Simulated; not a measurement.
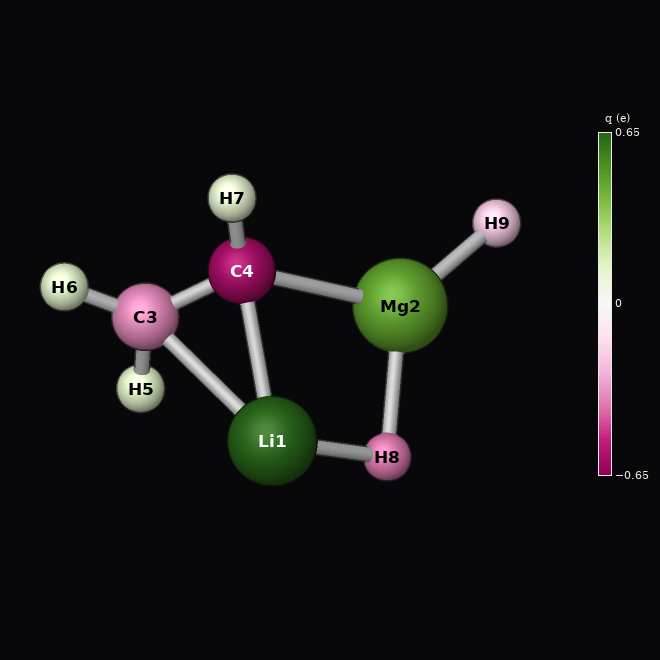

Atoms are coloured by their Mulliken charges. The geometry was computed by an optimisation with PBE0-D4/def2-TZVP. No frequency run is at hand to confirm it as a minimum. Method: RKS PBE0-D4/def2-TZVP.

Give the Mulliken charges atom by atom.

```csv
atom,value (e)
Li1,0.64
Mg2,0.46
C3,−0.35
C4,−0.58
H5,0.14
H6,0.13
H7,0.12
H8,−0.38
H9,−0.19
```

Mulliken values depend strongly on the basis set and can even reverse the polarity of a bond.

Cost: the PBE0-D4/def2-TZVP run behind this (9 atoms in its input) took 27 s of wall time on 2 threads of Arm Neoverse V1. The host was shared, so the time is rough. The program was a development build.
